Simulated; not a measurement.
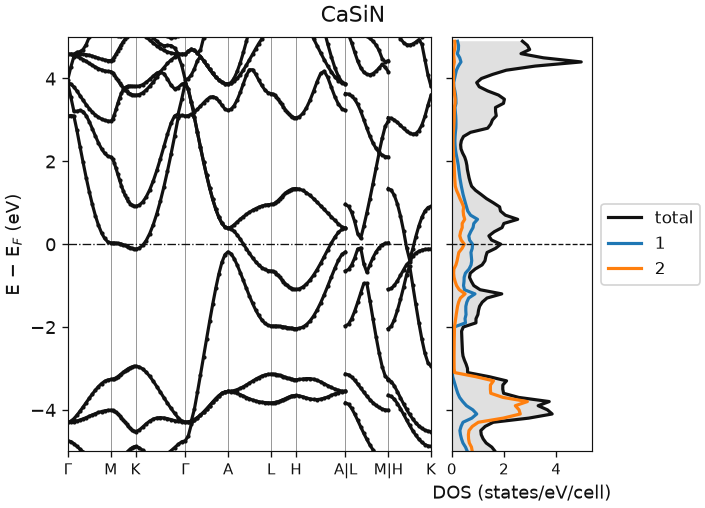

Band structure and density of states. Energies are counted from the Fermi level. The partial curves are projected on Löwdin-orthogonalised atomic shells; they sum to less than the total at higher energies, where shells without a projector contribute.

The material is CaSiN, space group P-6m2, 3 atoms in the cell; a = 4.23 Å, b = 4.23 Å, c = 3.68 Å, α = 90.00°, β = 90.00°, γ = 120.00°.

DFT PBE, scalar-relativistic, plane waves, PAW, no spin polarisation, 12×12×12 k mesh, 420 eV cutoff.

Question: The numbered curves are projections. Which is which? The candidates: N 2p, Si 3p.

Answer: 1 is Si 3p; 2 is N 2p.

Question: Does this material conduct, going by its bands?

Answer: A metal: 2 bands cross the Fermi level along this path.

The structure is an invented one, so it need not be a known or stable phase. The electron count is odd and the run has no spin polarisation, so a magnetic state may lie lower.

Timing: the PBE single point behind this (3 atoms in its input) took 40 s of wall time on one thread of Intel Xeon Platinum 8488C (Sapphire Rapids), with a peak memory of 0.49 GiB. The host was shared with other jobs. The program was a development build.
